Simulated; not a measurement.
# Run report: TiCl4, geometry relaxation

The run: geometry relaxation of TiCl4 (molecule in a box, 5 atoms in the cell). Method and program: DFT PBE, scalar-relativistic, plane waves, PAW, no spin polarisation.

It belongs to a series of runs on one base structure; here: gas reference in a box.

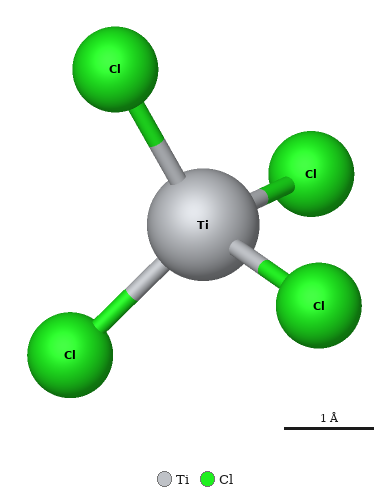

*The structure as given in the input (ball-and-stick view of the molecule without its box, seen at a tilt).*

Input file:
```yaml
crystal:
  lattice:
    - [14.0, 0.0, 0.0]
    - [0.0, 14.5, 0.0]
    - [0.0, 0.0, 15.0]
  atoms:
    - { symbol: Ti, position: [0.5006522486, 0.499336409, 0.4999566759] }
    - { symbol: Cl, position: [0.5886272806, 0.5871567695, 0.5826826704] }
    - { symbol: Cl, position: [0.5906399808, 0.412431713, 0.416613244] }
    - { symbol: Cl, position: [0.4094121955, 0.587568287, 0.4150271242] }
    - { symbol: Cl, position: [0.4093600192, 0.4126918182, 0.5849728758] }
  symmetry: { detect: false }
basis:
  ecutwfc: 420
kpoints:
  mp_grid: { grid: [1, 1, 1] }
hamiltonian:
  xc: pbe
scf:
  occupations: { method: gaussian, width: 0.005 }
output:
  forces: true
  eigenvalues: true
relax:
  adjacent_minimum: "off"
  f_tol: 0.01
  max_steps: 120
```

Command:
```bash
dft run input.yaml --threads 4 --pin off --max-ram 11264MiB --backend cpu --events-out ev --progress --plain --runs-dir out
```

Log:
```
Engine: dft, aarch64-unknown-linux-gnu
Pseudopotentials: kind: paw
Pseudopotential: Ti, paw, valence charge 12, recommended cutoff 420 eV (normal), Ti.paw
Pseudopotential: Cl, paw, valence charge 7, recommended cutoff 420 eV (normal), Cl.paw
Functional definition: PBE
  parameter kappa = 0.804
  parameter beta = 0.06672455060314922
  exchange = pbe_x(kappa = kappa, mu = beta*pi^2/3)
  correlation = pbe_c(beta = beta)
Crystal: 5 atoms, lattice volume = 3045.000 Å³
Basis set: ecut = 420 eV, 59533 PW (Γ), exchange–correlation on 192×200×216 points (8 copies of the dense FFT grid, shifted against one another)
Bands: 25, of which v1, the nominal top of the filled ones, is band 20 counted from 1 (19 counted from 0)
Symmetry: 1 space group operations
k-points: 1
Non-local potential: Ti, projectors of the file, l = 0: 3, l = 1: 2, l = 2: 3, l = 3: 1
Non-local potential: Cl, projectors of the file, l = 0: 2, l = 1: 2, l = 2: 2
PAW form: soft (Blöchl's): semilocal exchange-correlation on the pseudo side does not see the compensation charge
PAW one-centre angular grid: Ti, 590 points (default); XC on 64 Gauss nodes
PAW one-centre angular grid: Cl, 110 points (default); XC on 64 Gauss nodes
Initial density: superposition of atomic densities (neutral atoms: chi_scale 0, normalization atom), corrected by the library's trained network
Initial wavefunctions: pseudopotential atomic-orbital guess
Functional: x = pbe(κ = 0.804, μ = 0.2195149727645171), c = pbe(β = 0.06672455060314922)
SCF iter   1: F=—  HF=-6825.667375 eV  |F-HF|=—  |Δ(HF+E_count)|=         —  Δρ=3.55e-4  dr2=4.00e-3  ethr=1.77e-3  ⟨swp⟩=8.0  Hψ=127  notcnv=0
preconditioner: auto → Resta (q_TF=auto, 1.325 Å⁻¹)  ε∞=1.2  [insulator: Δε(μ)=3.569 eV  Ē_g=7.889 eV  σ=0.005 eV  W_gap=1.00  n_scr=120 (ndim 8)  ℏωp=3.8 eV  f_vac=0.912  D(μ)=0.00/eV (n_scr^D=0)  ε∞_Penn≈1.2  vacuum switching on, ρ_ref=4.5e-3 e/Å³]
SCF iter   2: F=—  HF=-6825.671998 eV  |F-HF|=—  |Δ(HF+E_count)|=   4.62e-3  Δρ=1.81e-4  dr2=8.16e-4  ethr=1.00e-5  ⟨swp⟩=3.0  Hψ=60  notcnv=0  defer=1
SCF iter   3: F=—  HF=-6825.674529 eV  |F-HF|=—  |Δ(HF+E_count)|=   2.53e-3  Δρ=1.62e-4  dr2=1.55e-3  ethr=2.04e-6  ⟨swp⟩=3.0  Hψ=44  notcnv=0  defer=1
SCF iter   4: F=—  HF=-6825.675243 eV  |F-HF|=—  |Δ(HF+E_count)|=   7.15e-4  Δρ=1.28e-4  dr2=1.14e-3  ethr=2.04e-6  ⟨swp⟩=3.0  Hψ=44  notcnv=0  defer=1
SCF iter   5: F=—  HF=-6825.675326 eV  |F-HF|=—  |Δ(HF+E_count)|=   8.25e-5  Δρ=5.58e-5  dr2=2.17e-4  ethr=2.04e-6  ⟨swp⟩=2.0  Hψ=39  notcnv=0  defer=1
SCF iter   6: F=—  HF=-6825.675387 eV  |F-HF|=—  |Δ(HF+E_count)|=   6.10e-5  Δρ=1.48e-5  dr2=1.39e-5  ethr=5.42e-7  ⟨swp⟩=2.0  Hψ=39  notcnv=0  defer=1
SCF iter   7: F=-6825.675398 eV  HF=-6825.675398 eV  |F-HF|=1.68e-7  |Δ(HF+E_count)|=   1.13e-5  Δρ=1.82e-6  dr2=8.65e-8  ethr=6.25e-9  ⟨swp⟩=7.0  Hψ=110  notcnv=0
SCF 1 converged in 7 iterations: F = -6825.675398 eV  dr2 = 8.65e-8
  greatest PAW one-centre occupation: 0.999 electrons in one spin orbital (limit 2), on the Ti atom at site 0 (counted from 0), in its partial waves of l = 0
relax step   1: F+E_penalty+E_count = -6825.67539837 eV  Δ(F+E_penalty+E_count) = +0.000e0 eV  max|allowed force component| = 6.277e-1 eV/Å  Δτ_max = 0.0000 Å  (7 SCF iters, dr2 threshold 2.50e-6 eV, accepted)
Initial density: handed on by an earlier stage of this run
Initial wavefunctions: those handed on with the density
iter 1 solved again at ethr=2.21e-5 eV; its pass at ethr=3.10e-3 eV (dr2=8.84e-3 eV) is discarded
SCF iter   1: F=—  HF=-6825.688878 eV  |F-HF|=—  |Δ(HF+E_count)|=         —  Δρ=3.77e-4  dr2=9.23e-3  ethr=2.21e-5  ⟨swp⟩=2.0  Hψ=78  notcnv=0  defer=1
preconditioner: auto → Resta (q_TF=auto, 1.325 Å⁻¹)  ε∞=1.2  [insulator: Δε(μ)=3.594 eV  Ē_g=7.920 eV  σ=0.005 eV  W_gap=1.00  n_scr=120 (ndim 8)  ℏωp=3.8 eV  f_vac=0.912  D(μ)=0.00/eV (n_scr^D=0)  ε∞_Penn≈1.2  vacuum switching on, ρ_ref=4.5e-3 e/Å³]
SCF iter   2: F=—  HF=-6825.688602 eV  |F-HF|=—  |Δ(HF+E_count)|=   2.76e-4  Δρ=4.63e-4  dr2=1.32e-2  ethr=2.21e-5  ⟨swp⟩=6.0  Hψ=47  notcnv=0  defer=1
SCF iter   3: F=—  HF=-6825.687253 eV  |F-HF|=—  |Δ(HF+E_count)|=   1.35e-3  Δρ=2.84e-4  dr2=5.04e-3  ethr=2.21e-5  ⟨swp⟩=3.0  Hψ=45  notcnv=0  defer=1
SCF iter   4: F=—  HF=-6825.686606 eV  |F-HF|=—  |Δ(HF+E_count)|=   6.47e-4  Δρ=6.66e-5  dr2=1.70e-4  ethr=1.26e-5  ⟨swp⟩=3.0  Hψ=40  notcnv=0  defer=1
SCF iter   5: F=-6825.686588 eV  HF=-6825.686591 eV  |F-HF|=3.25e-6  |Δ(HF+E_count)|=   1.53e-5  Δρ=2.02e-5  dr2=9.75e-6  ethr=6.16e-8  ⟨swp⟩=8.0  Hψ=119  notcnv=0
SCF 2 converged in 5 iterations: F = -6825.686588 eV  dr2 = 9.75e-6
relax step   2: F+E_penalty+E_count = -6825.68658788 eV  Δ(F+E_penalty+E_count) = -1.119e-2 eV  max|allowed force component| = 1.160e-1 eV/Å  Δτ_max = 0.0169 Å  (5 SCF iters, dr2 threshold 2.46e-5 eV, accepted)
SCF iter   1: F=—  HF=-6825.687068 eV  |F-HF|=—  |Δ(HF+E_count)|=         —  Δρ=9.35e-5  dr2=5.29e-4  ethr=2.10e-5  ⟨swp⟩=3.0  Hψ=47  notcnv=0  defer=1
preconditioner: auto → Resta (q_TF=auto, 1.325 Å⁻¹)  ε∞=1.2  [insulator: Δε(μ)=3.639 eV  Ē_g=7.937 eV  σ=0.005 eV  W_gap=1.00  n_scr=120 (ndim 8)  ℏωp=3.8 eV  f_vac=0.912  D(μ)=0.00/eV (n_scr^D=0)  ε∞_Penn≈1.2  vacuum switching on, ρ_ref=4.6e-3 e/Å³]
SCF iter   2: F=—  HF=-6825.687087 eV  |F-HF|=—  |Δ(HF+E_count)|=   1.87e-5  Δρ=7.93e-5  dr2=3.53e-4  ethr=1.32e-6  ⟨swp⟩=3.0  Hψ=53  notcnv=0  defer=1
SCF iter   3: F=—  HF=-6825.687044 eV  |F-HF|=—  |Δ(HF+E_count)|=   4.28e-5  Δρ=5.29e-5  dr2=1.55e-4  ethr=8.81e-7  ⟨swp⟩=3.0  Hψ=41  notcnv=0  defer=1
SCF iter   4: F=—  HF=-6825.687025 eV  |F-HF|=—  |Δ(HF+E_count)|=   1.90e-5  Δρ=1.84e-5  dr2=7.21e-6  ethr=3.87e-7  ⟨swp⟩=2.0  Hψ=39  notcnv=0  defer=1
SCF iter   5: F=-6825.687025 eV  HF=-6825.687025 eV  |F-HF|=2.69e-7  |Δ(HF+E_count)|=   2.03e-7  Δρ=6.99e-6  dr2=7.13e-7  ethr=2.10e-9  ⟨swp⟩=6.0  Hψ=127  notcnv=0
SCF 3 converged in 5 iterations: F = -6825.687025 eV  dr2 = 7.13e-7
relax step   3: F+E_penalty+E_count = -6825.68702515 eV  Δ(F+E_penalty+E_count) = -4.373e-4 eV  max|allowed force component| = 1.519e-3 eV/Å  Δτ_max = 0.0051 Å  (5 SCF iters, dr2 threshold 8.41e-7 eV, accepted)
iter 1 solved again at ethr=1.78e-9 eV; its pass at ethr=3.10e-3 eV (dr2=7.12e-7 eV) is discarded
SCF iter   1: F=—  HF=-6825.687049 eV  |F-HF|=—  |Δ(HF+E_count)|=         —  Δρ=6.99e-6  dr2=7.12e-7  ethr=1.78e-9  ⟨swp⟩=1.0  Hψ=74  notcnv=0
preconditioner: auto → Resta (q_TF=auto, 1.325 Å⁻¹)  ε∞=1.2  [insulator: Δε(μ)=3.647 eV  Ē_g=7.939 eV  σ=0.005 eV  W_gap=1.00  n_scr=120 (ndim 8)  ℏωp=3.8 eV  f_vac=0.912  D(μ)=0.00/eV (n_scr^D=0)  ε∞_Penn≈1.2  vacuum switching on, ρ_ref=4.6e-3 e/Å³]
SCF iter   2: F=—  HF=-6825.687025 eV  |F-HF|=—  |Δ(HF+E_count)|=   2.34e-5  Δρ=3.64e-6  dr2=1.83e-7  ethr=1.78e-9  ⟨swp⟩=1.0  Hψ=24  notcnv=0
SCF iter   3: F=—  HF=-6825.687025 eV  |F-HF|=—  |Δ(HF+E_count)|=   2.03e-7  Δρ=2.78e-6  dr2=4.95e-7  ethr=2.50e-10  ⟨swp⟩=6.0  Hψ=108  notcnv=0  recentre
SCF iter   4: F=-6825.687025 eV  HF=-6825.687025 eV  |F-HF|=6.81e-8  |Δ(HF+E_count)|=   6.70e-8  Δρ=1.13e-6  dr2=7.57e-8  ethr=2.50e-10  ⟨swp⟩=4.0  Hψ=114  notcnv=0
SCF 4 converged in 4 iterations: F = -6825.687025 eV  dr2 = 7.57e-8
relax step   4: F+E_penalty+E_count = -6825.68702516 eV  Δ(F+E_penalty+E_count) = -1.674e-8 eV  max|allowed force component| = 1.194e-3 eV/Å  Δτ_max = 0.0000 Å  (4 SCF iters, accepted)
```

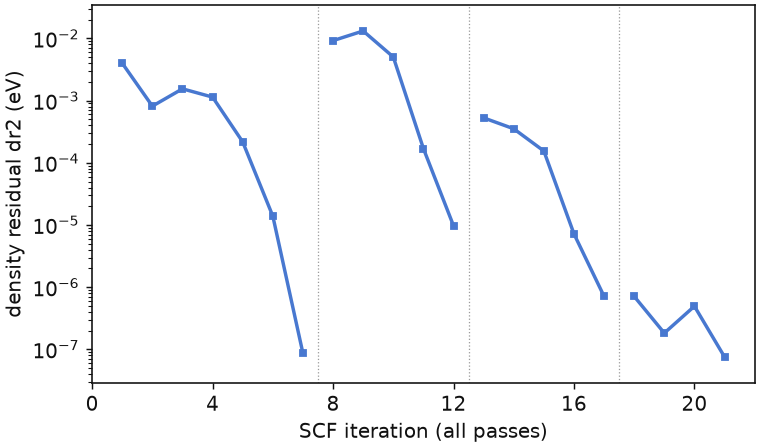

*Convergence of the self-consistent field: density residual dr2 against the SCF iteration. The dotted lines part the SCF passes of the relaxation: geometry steps, rejected trials and re-solves on a re-selected basis.*

The passes take 7, 5, 5 and 4 iterations.

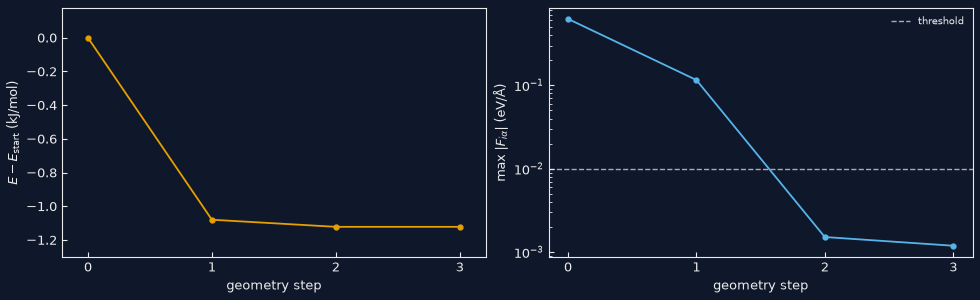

*Progress of the relaxation, step by step (the first geometry is step 0 here and step 1 in the log).*

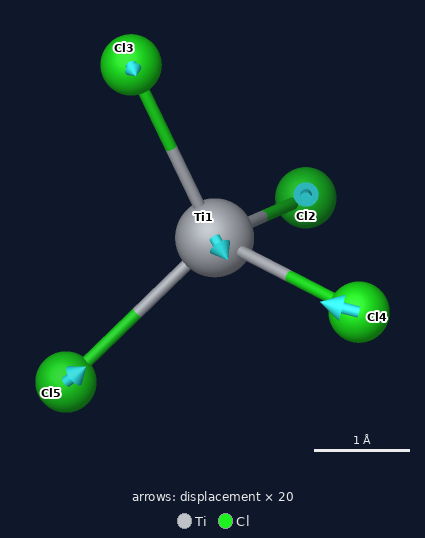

*The starting structure with the displacements as teal arrows, magnified 20 times (ball-and-stick view of the molecule without its box, seen at a tilt). The two geometries are laid on each other by the best rigid fit.*

The atom that moves furthest after the best rigid fit is Cl4 (0.021 Å). By element the largest moves are Cl 0.021 Å, Ti 0.015 Å. Among the contacts that change: Ti1–Cl4 2.212 → 2.183 Å, Ti1–Cl2 2.163 → 2.183 Å, Ti1–Cl5 2.200 → 2.183 Å, Ti1–Cl3 2.177 → 2.183 Å. After 3 geometry steps the energy has fallen by 1.12 kJ/mol. Largest force component: 0.63 eV/Å at the start, 0.0012 eV/Å at the end. (Atoms are counted from 1 in the order of the input.)

```
SCF converged after 4 iterations
Free energy (F): -6825.687025 eV
Harris-Foulkes:  -6825.687025 eV  (|F-HF|=6.81e-8)
Internal energy: -6825.687025 eV  (E = F + TS)
E sigma→0 (E₀):  -6825.687025 eV
Fermi energy:    -6.053049 eV
--- Per-component energies (eV) ---
  E_band       = -740.338675
  E_kinetic    = 911.889851
  E_local      = -8697.456095  (includes V_loc(G=0)·N_el)
  E_nonlocal   = 119.132766
  E_hartree    = 3844.019748
  E_xc         = -523.446155
  E_vxc        = -606.334952  (∫ρ·V_xc dr)
  E_paw        = -3682.903032  (= ΣΔE_a)
  E_vpaw       = -155.594982  (= ΣTr[D̂ρ^β])
  E_aug_tail   = 0.000481  (compensation charges beyond the density's cutoff)
  E_ewald      = 1203.075409
  E_smearing   = -0.000000  (= −TS)
  E_closure    = 0.000000  (closes the sum)
  Σ components = -6825.687025   (vs F -6825.687025, Δ=0.00e0)
--- Forces (eV/Å), atoms counted from 1 ---
  atom   1  Ti     0.00013896     0.00028129     0.00012715
  atom   2  Cl     0.00116012     0.00117896     0.00119618
  atom   3  Cl     0.00056676    -0.00101750    -0.00096291
  atom   4  Cl    -0.00089611     0.00042494    -0.00083579
  atom   5  Cl    -0.00091547    -0.00089349     0.00048402
  max |Σ_I F_I| component: 5.43e-5 eV/Å
--- Band table (eV) ---
  k-point 0: bands = ["-63.5498", "-39.8206", "-39.8205", "-39.8205", "-20.6061", "-20.3260", "-20.3259", "-20.3259", "-9.7532", "-9.3803", "-9.3801", "-9.3801", "-9.0195", "-9.0195", "-8.6705", "-8.6704", "-8.6701", "-7.8768", "-7.8767", "-7.8767", "-4.2294", "-4.2294", "-3.4445", "-3.4445", "-3.4443"]
--- Relaxed structure (4 steps of the walk, 4 accepted, 0 SCFs on fresh bases) ---
  F+E_penalty+E_count = -6825.68702516 eV   max|allowed force component| = 1.194e-3 eV/Å
  atoms:
    - { symbol: Ti, position: [0.49973084903195, 0.4998300492510919, 0.4998450462364717] }
    - { symbol: Cl, position: [0.5894373829280949, 0.5873872641716106, 0.5835556826544653] }
    - { symbol: Cl, position: [0.5901012983223416, 0.41258948868130224, 0.4164427779632615] }
    - { symbol: Cl, position: [0.40971706695321625, 0.5861378950622719, 0.41520760981283755] }
    - { symbol: Cl, position: [0.40970512746439725, 0.4132402995337232, 0.584201473632964] }
```

Trajectory as extended XYZ (Å, eV, eV/Å), 4 frames, from step=1 to step=4:
```
5
Lattice="14.0000 0.0000 0.0000 0.0000 14.5000 0.0000 0.0000 0.0000 15.0000" Properties=species:S:1:pos:R:3:forces:R:3 step=1 energy=-6825.67540
Ti    7.0091    7.2404    7.4993   -0.6277   0.0150  -0.2064
Cl    8.2408    8.5138    8.7402    0.1841   0.1505   0.1722
Cl    8.2690    5.9803    6.2492    0.0556  -0.0485  -0.0451
Cl    5.7318    8.5197    6.2254    0.2353  -0.2467   0.2172
Cl    5.7310    5.9840    8.7746    0.1528   0.1297  -0.1379
5
Lattice="14.0000 0.0000 0.0000 0.0000 14.5000 0.0000 0.0000 0.0000 15.0000" Properties=species:S:1:pos:R:3:forces:R:3 step=2 energy=-6825.68659
Ti    6.9975    7.2458    7.4974   -0.1157   0.0057  -0.0381
Cl    8.2495    8.5144    8.7500    0.0397   0.0358   0.0384
Cl    8.2638    5.9836    6.2477    0.0122  -0.0163  -0.0142
Cl    5.7355    8.5034    6.2270    0.0413  -0.0461   0.0400
Cl    5.7354    5.9911    8.7667    0.0239   0.0202  -0.0259
5
Lattice="14.0000 0.0000 0.0000 0.0000 14.5000 0.0000 0.0000 0.0000 15.0000" Properties=species:S:1:pos:R:3:forces:R:3 step=3 energy=-6825.68703
Ti    6.9962    7.2475    7.4977    0.0001   0.0000   0.0000
Cl    8.2521    8.5171    8.7533    0.0015   0.0014   0.0015
Cl    8.2614    5.9825    6.2466    0.0007  -0.0012  -0.0011
Cl    5.7360    8.4990    6.2281   -0.0009   0.0004  -0.0009
Cl    5.7359    5.9920    8.7630   -0.0010  -0.0010   0.0005
5
Lattice="14.0000 0.0000 0.0000 0.0000 14.5000 0.0000 0.0000 0.0000 15.0000" Properties=species:S:1:pos:R:3:forces:R:3 step=4 energy=-6825.68703
Ti    6.9962    7.2475    7.4977    0.0001   0.0003   0.0001
Cl    8.2521    8.5171    8.7533    0.0012   0.0012   0.0012
Cl    8.2614    5.9825    6.2466    0.0006  -0.0010  -0.0010
Cl    5.7360    8.4990    6.2281   -0.0009   0.0004  -0.0008
Cl    5.7359    5.9920    8.7630   -0.0009  -0.0009   0.0005
```

Summary:

| quantity | value |
| --- | --- |
| outcome | converged |
| electrons treated | 40 |
| free energy | −6825.6870 eV |
| Fermi energy | −6.053 eV |
| gap on the k-point mesh | 3.65 eV |
| final volume | 3045.00 Å³ |
| largest force (length of the vector) at the end | 0.002 eV/Å |
| hardware | 4 threads of Arm Neoverse V2, 112 GiB of memory available, shared host |
| wall time | 11 s (CPU time 41 s) |
| peak memory | 1.4 GiB |
